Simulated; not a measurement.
# Run report: SiH4SCl2, geometry relaxation

The run: geometry relaxation of SiH4SCl2. Method and program: RKS BHLYP-D4/def2-SVP.

The input holds or restrains some coordinates. It belongs to a series of runs on one base structure; here: pulled along the bonds that form and break, towards end A. Figures and captions count atoms from 1; the log counts them from 0 in places.

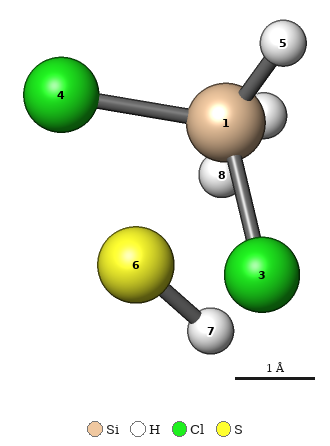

**Figure 1.** The starting structure (ball-and-stick view, seen at an oblique angle; atoms are numbered from 1 in the order of the input). Bond lengths as drawn: Cl–Si 2.13 Å, H–S 1.40 Å and H–Si 1.46 Å.

Summary

```json
{"quantity": "outcome", "value": "converged under the restraints of the input"}
{"quantity": "total energy", "value": "−43812.2257 eV"}
{"quantity": "mean-field energy", "value": "−43811.8984 eV"}
{"quantity": "largest force (length of the vector) at the end, held atoms and coordinates included", "value": "1.043 eV/Å"}
{"quantity": "hardware", "value": "2 threads of Arm Neoverse V1, 24 GiB of memory available, shared host"}
{"quantity": "wall time", "value": "19 s (CPU time 36 s)"}
{"quantity": "peak memory", "value": "0.2 GiB"}
```

The input
```yaml
crystal:
  periodic: [false, false, false]
  atoms:
    - { symbol: Si, position_ang: [0.0, 0.0, 0.0] }
    - { symbol: H, position_ang: [0.0, 0.0, 1.81] }
    - { symbol: Cl, position_ang: [2.0086, 0.0, -0.7093] }
    - { symbol: Cl, position_ang: [-1.0032, 1.7381, -0.7093] }
    - { symbol: H, position_ang: [-0.6877, -1.1914, -0.4862] }
    - { symbol: S, position_ang: [1.2901, 1.9456, 0.7757] }
    - { symbol: H, position_ang: [2.367, 1.5107, 1.5575] }
    - { symbol: H, position_ang: [0.5256, 0.7926, 1.8802] }
basis:
  gaussian: { orbitals: def2-SVP }
hamiltonian:
  xc: { name: BHLYP }
  dispersion: d4
relax:
  f_tol: 0.15
  max_steps: 25
  restrain:
    - { distance: [0, 5], at: 3.36, k: 30.0 }
    - { distance: [7, 1], at: 1.86, k: 30.0 }
    - { distance: [0, 1], at: 1.46, k: 30.0 }
    - { distance: [7, 5], at: 1.4, k: 30.0 }
```

Launched with:
```bash
dft run input.yaml --threads 2 --pin off --max-ram 3072MiB --backend cpu --events-out ev --progress --plain --runs-dir out
```

Log
```
The last accepted step is kept in [file] (removed where the run ends without a failure and the disk answers)
Engine: dft, aarch64-unknown-linux-gnu
Functional definition: BHLYP
  parameter a = 0.5
  exchange = (1 - a)*b88_x + a*exact_x
  correlation = lyp_c
919 factors; integrals over basis functions are off by at most 4.0e-4 eV
mean field evaluation 1: about -43805.0866 eV, gradient 2.3e1 eV
mean field evaluation 2: about -43803.5918 eV, gradient 3.3e1 eV
mean field evaluation 4: about -43806.8659 eV, gradient 1.0e0 eV
mean field evaluation 8: about -43806.8715 eV, gradient 2.0e-2 eV
mean field evaluation 16: about -43806.8716 eV, gradient 4.7e-5 eV
mean field -43806.87155522 eV, -1609.8728362903 hartree, gradient 4.7e-5 eV, S^2 0.000000; 0 other end points of the search recorded, 0 dependent functions left out
the calculation of the forces begins
reference -43806.87171484 eV, -1609.8728421564 hartree; 34, 34 occupied and 58, 58 virtual orbitals, 919 factors
relax step   1: F+E_penalty+E_count = -43807.25992388 eV  Δ(F+E_penalty+E_count) = +0.000e0 eV  max|allowed force component| = 5.236e0 eV/Å  E_restraint = 28.36750453 eV  max|allowed force component, restraints' pulls added| = 3.183e1 eV/Å  Δτ_max = 0.0000 Å  (27 SCF iters, accepted)
  distance Si 0 - S 5 = 2.4600 Å
  distance H 7 - H 1 = 0.9536 Å
  distance Si 0 - H 1 = 1.8100 Å
  distance H 7 - S 5 = 1.7703 Å
these checks for a lower state are left out or cut short: starts, cluster_reference, orbital_swaps, neighbouring_geometries, increment
920 factors; integrals over basis functions are off by at most 4.7e-4 eV
mean field -43808.49784827 eV, -1609.9326014575 hartree, gradient 2.2e-5 eV, S^2 0.000000; 0 other end points of the search recorded, 0 dependent functions left out
the calculation of the forces begins
reference -43808.49800763 eV, -1609.9326073140 hartree; 34, 34 occupied and 58, 58 virtual orbitals, 920 factors
relax step   2: F+E_penalty+E_count = -43808.87402622 eV  Δ(F+E_penalty+E_count) = -1.614e0 eV  max|allowed force component| = 4.881e0 eV/Å  E_restraint = 12.72608211 eV  max|allowed force component, restraints' pulls added| = 2.199e1 eV/Å  Δτ_max = 0.1950 Å  (33 SCF iters, accepted)
  distance Si 0 - S 5 = 2.7138 Å
  distance H 7 - H 1 = 1.2950 Å
  distance Si 0 - H 1 = 1.7065 Å
  distance H 7 - S 5 = 1.6255 Å
these checks for a lower state are left out or cut short: starts, cluster_reference, orbital_swaps, neighbouring_geometries, increment
919 factors; integrals over basis functions are off by at most 7.5e-4 eV
mean field evaluation 32: about -43809.7518 eV, gradient 1.3e-5 eV
mean field -43809.75179275 eV, -1609.9786830671 hartree, gradient 1.3e-5 eV, S^2 0.000000; 0 other end points of the search recorded, 0 dependent functions left out
the calculation of the forces begins
reference -43809.75195170 eV, -1609.9786889086 hartree; 34, 34 occupied and 58, 58 virtual orbitals, 919 factors
relax step   3: F+E_penalty+E_count = -43810.11922923 eV  Δ(F+E_penalty+E_count) = -1.245e0 eV  max|allowed force component| = 4.541e0 eV/Å  E_restraint = 3.69906424 eV  max|allowed force component, restraints' pulls added| = 1.042e1 eV/Å  Δτ_max = 0.1949 Å  (29 SCF iters, accepted)
  distance Si 0 - S 5 = 2.9552 Å
  distance H 7 - H 1 = 1.6096 Å
  distance Si 0 - H 1 = 1.5814 Å
  distance H 7 - S 5 = 1.4728 Å
these checks for a lower state are left out or cut short: starts, cluster_reference, orbital_swaps, neighbouring_geometries, increment
919 factors; integrals over basis functions are off by at most 8.4e-4 eV
mean field -43810.81609914 eV, -1610.0177956058 hartree, gradient 2.7e-5 eV, S^2 0.000000; 0 other end points of the search recorded, 0 dependent functions left out
the calculation of the forces begins
reference -43810.81625921 eV, -1610.0178014882 hartree; 34, 34 occupied and 58, 58 virtual orbitals, 919 factors
relax step   4: F+E_penalty+E_count = -43811.17478112 eV  Δ(F+E_penalty+E_count) = -1.056e0 eV  max|allowed force component| = 3.369e0 eV/Å  E_restraint = 0.55026157 eV  max|allowed force component, restraints' pulls added| = 3.822e0 eV/Å  Δτ_max = 0.1948 Å  (26 SCF iters, accepted)
  distance Si 0 - S 5 = 3.1788 Å
  distance H 7 - H 1 = 1.8077 Å
  distance Si 0 - H 1 = 1.4934 Å
  distance H 7 - S 5 = 1.4027 Å
these checks for a lower state are left out or cut short: starts, cluster_reference, orbital_swaps, neighbouring_geometries, increment
919 factors; integrals over basis functions are off by at most 8.9e-4 eV
mean field -43811.63967742 eV, -1610.0480615493 hartree, gradient 8.7e-6 eV, S^2 0.000000; 0 other end points of the search recorded, 0 dependent functions left out
the calculation of the forces begins
reference -43811.63983954 eV, -1610.0480675071 hartree; 34, 34 occupied and 58, 58 virtual orbitals, 919 factors
relax step   5: F+E_penalty+E_count = -43811.98663068 eV  Δ(F+E_penalty+E_count) = -8.118e-1 eV  max|allowed force component| = 1.325e0 eV/Å  E_restraint = 0.01296433 eV  max|allowed force component, restraints' pulls added| = 1.202e0 eV/Å  Δτ_max = 0.1945 Å  (27 SCF iters, accepted)
  distance Si 0 - S 5 = 3.3392 Å
  distance H 7 - H 1 = 1.8693 Å
  distance Si 0 - H 1 = 1.4731 Å
  distance H 7 - S 5 = 1.3869 Å
these checks for a lower state are left out or cut short: starts, cluster_reference, orbital_swaps, neighbouring_geometries, increment
919 factors; integrals over basis functions are off by at most 9.0e-4 eV
mean field -43811.87598692 eV, -1610.0567457632 hartree, gradient 2.1e-5 eV, S^2 0.000000; 0 other end points of the search recorded, 0 dependent functions left out
the calculation of the forces begins
reference -43811.87615234 eV, -1610.0567518421 hartree; 34, 34 occupied and 58, 58 virtual orbitals, 919 factors
relax step   6: F+E_penalty+E_count = -43812.20895729 eV  Δ(F+E_penalty+E_count) = -2.223e-1 eV  max|allowed force component| = 7.557e-1 eV/Å  E_restraint = 0.03596539 eV  max|allowed force component, restraints' pulls added| = 6.228e-1 eV/Å  Δτ_max = 0.1736 Å  (26 SCF iters, accepted)
  distance Si 0 - S 5 = 3.3855 Å
  distance H 7 - H 1 = 1.8898 Å
  distance Si 0 - H 1 = 1.4645 Å
  distance H 7 - S 5 = 1.3711 Å
these checks for a lower state are left out or cut short: starts, cluster_reference, orbital_swaps, neighbouring_geometries, increment
919 factors; integrals over basis functions are off by at most 8.9e-4 eV
mean field -43811.89826850 eV, -1610.0575645961 hartree, gradient 2.3e-5 eV, S^2 0.000000; 0 other end points of the search recorded, 0 dependent functions left out
the calculation of the forces begins
reference -43811.89843522 eV, -1610.0575707230 hartree; 34, 34 occupied and 58, 58 virtual orbitals, 919 factors
relax step   7: F+E_penalty+E_count = -43812.22555960 eV  Δ(F+E_penalty+E_count) = -1.660e-2 eV  max|allowed force component| = 8.534e-1 eV/Å  E_restraint = 0.01792563 eV  max|allowed force component, restraints' pulls added| = 1.404e-1 eV/Å  Δτ_max = 0.1731 Å  (25 SCF iters, accepted)
  distance Si 0 - S 5 = 3.3757 Å
  distance H 7 - H 1 = 1.8735 Å
  distance Si 0 - H 1 = 1.4642 Å
  distance H 7 - S 5 = 1.3726 Å
919 factors; integrals over basis functions are off by at most 8.9e-4 eV
mean field evaluation 64: about -43811.5899 eV, gradient 1.1e1 eV
```

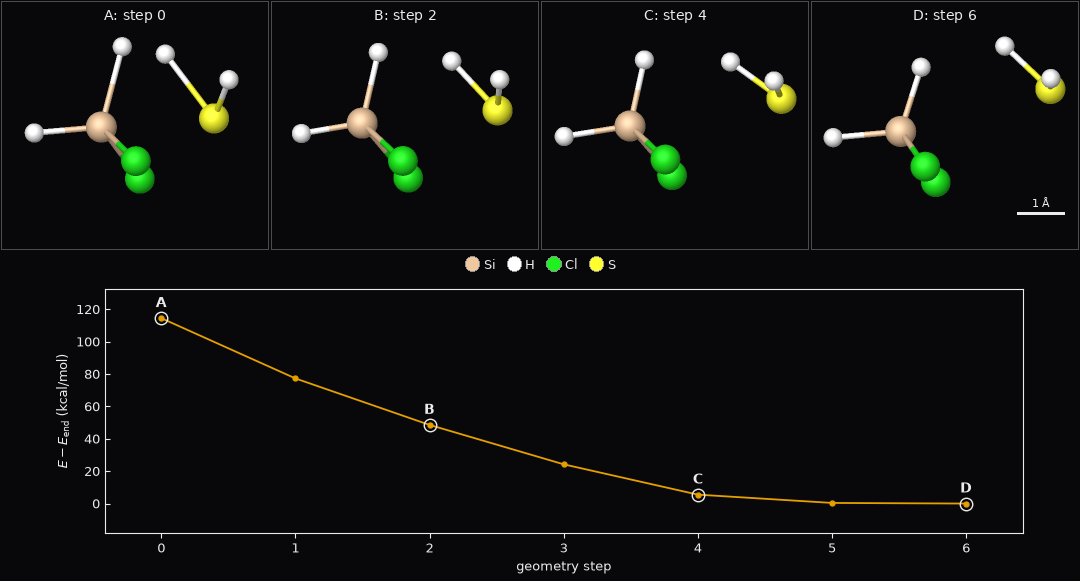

**Figure 2.** Frames of the restrained relaxation (ball-and-stick view, seen at a tilt) above the curves, on which the letters mark them (the first geometry is step 0 here and step 1 in the log).

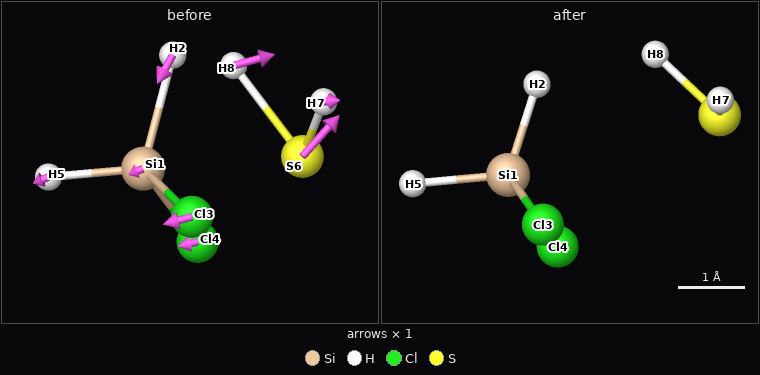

**Figure 3.** Before (left) and after (right) the restrained relaxation, at one scale (ball-and-stick view, seen at a tilt). The pink arrows give the displacements, at true length. The largest move after the best rigid fit is that of S6, 0.87 Å. Largest moves by element: S 0.87 Å, H 0.66 Å, Cl 0.46 Å, Si 0.25 Å. Among the contacts that change: S6–H8 1.770 → 1.373 Å, Si1–H2 1.810 → 1.464 Å, Si1–Cl4 2.128 → 2.050 Å, Si1–Cl3 2.130 → 2.058 Å. New bonds form: S6–H8 (1.77 → 1.37 Å). Among the angles that change: H7–S6–H8 77.4° → 92.2°, Cl3–Si1–H5 109.5° → 105.4°, H2–Si1–H5 109.5° → 112.6°. After 6 geometry steps the energy has fallen by 114.5 kcal/mol. The largest force component goes from 5.2 to 0.85 eV/Å. (Atoms are counted from 1 in the order of the input.)

```
mean field -43811.89826850 eV, -1610.0575645961 hartree, gradient 2.3e-5 eV, S^2 0.000000; 1 other end points of the search recorded, 0 dependent functions left out
the calculation of the forces begins
reference -43811.89843522 eV, -1610.0575707230 hartree; 34, 34 occupied and 58, 58 virtual orbitals, 919 factors
Total energy: -43812.22572632 eV, -1610.0695984490 hartree
Atom 0 at    -0.115250    -0.184590    -0.121256 Å, force    -0.099704    -0.308710    -0.398608 eV/Å
Atom 1 at    -0.027084    -0.093758     1.337493 Å, force    -0.157768    -0.248657    -0.075490 eV/Å
Atom 2 at     1.772374    -0.392252    -0.914609 Å, force    -0.049339     0.072039     0.049428 eV/Å
Atom 3 at    -1.103130     1.446066    -0.875214 Å, force     0.036859    -0.012899     0.024125 eV/Å
Atom 4 at    -0.862200    -1.371702    -0.570853 Å, force    -0.022408     0.019987     0.106117 eV/Å
Atom 5 at     1.446222     2.339183     1.487306 Å, force    -0.321654    -0.344481     0.614640 eV/Å
Atom 6 at     2.608896     1.686695     1.585734 Å, force     0.099488    -0.030728    -0.012870 eV/Å
Atom 7 at     0.780573     1.365958     2.189999 Å, force     0.514525     0.853449    -0.307341 eV/Å
Dipole moment:     0.008264    -0.292278     0.334072 e Å
```

Trajectory as extended XYZ (Å, eV, eV/Å), 7 frames, from step=1 to step=7
```
8
Properties=species:S:1:pos:R:3:forces:R:3 step=1 energy=-43807.25992
Si    0.0000    0.0000    0.0000    2.0750   2.5266   0.4767
H     0.0000    0.0000    1.8100   -0.9176  -1.4812  -1.0853
Cl    2.0086    0.0000   -0.7093    0.0325  -3.9021  -2.2861
Cl   -1.0032    1.7381   -0.7093   -0.8999  -1.5358  -0.1187
H    -0.6877   -1.1914   -0.4862   -0.2232  -0.1914   0.0805
S     1.2901    1.9456    0.7757    0.2457   2.3430   5.2357
H     2.3670    1.5107    1.5575   -0.6122   0.2484  -1.1691
H     0.5256    0.7926    1.8802    0.2996   1.9924  -1.1336
8
Properties=species:S:1:pos:R:3:forces:R:3 step=2 energy=-43808.87403
Si   -0.0540   -0.0881    0.0175    2.0607   2.8269   1.3781
H    -0.0808   -0.1228    1.7234   -0.5096  -0.8406  -2.5241
Cl    1.9980   -0.0326   -0.7234   -1.4260  -2.4945  -0.8003
Cl   -1.0080    1.7173   -0.7067   -0.1776  -1.8853   0.3148
H    -0.6989   -1.2086   -0.4913   -0.9096  -1.4612  -0.8300
S     1.3427    2.0660    0.8972   -0.6729   0.1669   4.8813
H     2.3771    1.5078    1.5584    0.4720   0.4429  -0.4558
H     0.6244    0.9566    1.8435    1.1630   3.2448  -1.9640
8
Properties=species:S:1:pos:R:3:forces:R:3 step=3 energy=-43810.11923
Si   -0.1136   -0.1822    0.0349    2.8913   4.5410   1.1456
H    -0.1411   -0.2198    1.6157   -0.2317  -0.4036  -1.8664
Cl    1.9681   -0.0520   -0.7206   -1.9572  -1.8035  -0.0942
Cl   -1.0036    1.6905   -0.6988    0.0547  -2.1315   0.5040
H    -0.7180   -1.2408   -0.5119   -1.6176  -2.7232  -1.5659
S     1.3927    2.1620    1.0192   -1.2081  -0.2376   3.1912
H     2.3962    1.5129    1.5603    1.4106   0.1478   0.0174
H     0.7196    1.1250    1.8198    0.6581   2.6105  -1.3317
8
Properties=species:S:1:pos:R:3:forces:R:3 step=4 energy=-43811.17478
Si   -0.1405   -0.2238    0.0247    2.1463   3.3686  -0.4535
H    -0.1667   -0.2674    1.5173   -0.0830  -0.1769  -0.5642
Cl    1.9169   -0.0951   -0.7172   -1.8216  -1.1485   0.2823
Cl   -1.0074    1.6373   -0.6882    0.1139  -1.8794   0.4973
H    -0.7614   -1.3132   -0.5575   -0.9515  -1.5550  -0.9305
S     1.4509    2.2825    1.1608   -0.8160  -0.4737   1.8414
H     2.4470    1.5215    1.5585    1.2809   0.1405  -0.0551
H     0.7617    1.2538    1.8201    0.1309   1.7244  -0.6176
8
Properties=species:S:1:pos:R:3:forces:R:3 step=5 energy=-43811.98663
Si   -0.1280   -0.2115   -0.0319    0.6697   1.0049  -0.5629
H    -0.1508   -0.2554    1.4404   -0.0318  -0.1236  -0.1285
Cl    1.8538   -0.1922   -0.7246   -0.8037  -0.4608   0.1270
Cl   -1.0422    1.5508   -0.6870    0.0286  -0.8334   0.1577
H    -0.7984   -1.3590   -0.6002   -0.2484  -0.3410  -0.2472
S     1.4954    2.3698    1.3289   -0.2587  -0.9682   1.0966
H     2.5420    1.5522    1.5376    0.2301   0.3966  -0.1398
H     0.7287    1.3410    1.8554    0.4144   1.3254  -0.3029
8
Properties=species:S:1:pos:R:3:forces:R:3 step=6 energy=-43812.20896
Si   -0.1095   -0.1861   -0.0914   -0.1230  -0.2120  -0.2473
H    -0.1180   -0.1920    1.3731    0.0004  -0.1171   0.0197
Cl    1.8135   -0.3358   -0.8006   -0.0635   0.0137  -0.0003
Cl   -1.0994    1.4710   -0.7706    0.0163   0.0295  -0.0572
H    -0.8292   -1.3475   -0.6071   -0.0990  -0.1789  -0.0698
S     1.4809    2.3647    1.4659    0.1247  -0.5083   0.5055
H     2.6385    1.6523    1.5228   -0.5239   0.2173   0.0336
H     0.7235    1.3689    2.0267    0.6680   0.7557  -0.1843
8
Properties=species:S:1:pos:R:3:forces:R:3 step=7 energy=-43812.22556
Si   -0.1153   -0.1846   -0.1213   -0.0997  -0.3087  -0.3986
H    -0.0271   -0.0938    1.3375   -0.1578  -0.2487  -0.0755
Cl    1.7724   -0.3923   -0.9146   -0.0493   0.0720   0.0494
Cl   -1.1031    1.4461   -0.8752    0.0369  -0.0129   0.0241
H    -0.8622   -1.3717   -0.5709   -0.0224   0.0200   0.1061
S     1.4462    2.3392    1.4873   -0.3217  -0.3445   0.6146
H     2.6089    1.6867    1.5857    0.0995  -0.0307  -0.0129
H     0.7806    1.3660    2.1900    0.5145   0.8534  -0.3073
```
